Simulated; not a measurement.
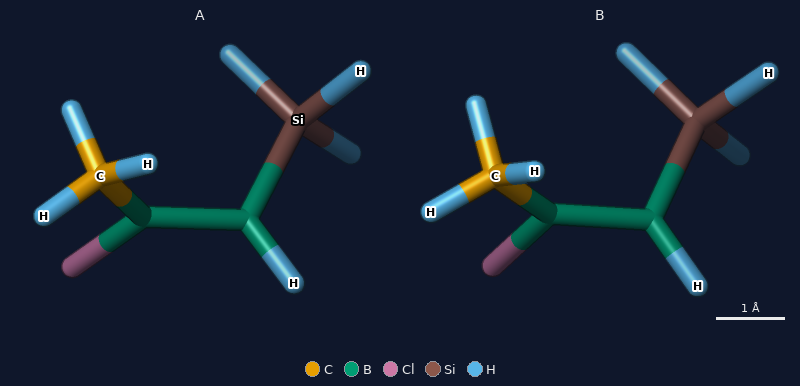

Two geometries of CH₇B₂ClSi, drawn at one scale. One is the start of a relaxation, the other its converged end. Style: stick. Shown from a free direction.

Level of theory: RKS PBE0-D4/def2-TZVP. Settings: force threshold 0.005 eV/Å; at most 150 steps.

Which of the two is the end point?

Answer. Structure A is the relaxed one. The start comes from PBE-D4/def2-SVP. The Cl atom moves most after the best rigid fit: 0.31 Å. By element the largest moves are Cl 0.31 Å, H 0.28 Å, B 0.16 Å, C 0.09 Å, Si 0.04 Å. Near-neighbour distances that change, for instance: B–Cl 1.820 → 1.783 Å, B–H 1.218 → 1.199 Å, H–Si 1.514 → 1.494 Å, C–H 1.116 → 1.099 Å. Among the angles between lasting bonds that change: Cl–B–B 96.1° → 107.8°, C–B–B 143.1° → 133.2°. The energy falls by 4.96 kJ/mol in 15 accepted moves (16 points after the start). Largest force component: 0.52 eV/Å at the start, 0.004 eV/Å at the end. The line search rejected the trial step at point 6 of the run, counted from 0. Cost: 45 s on 4 threads of Intel Xeon Platinum 8488C (shared host).
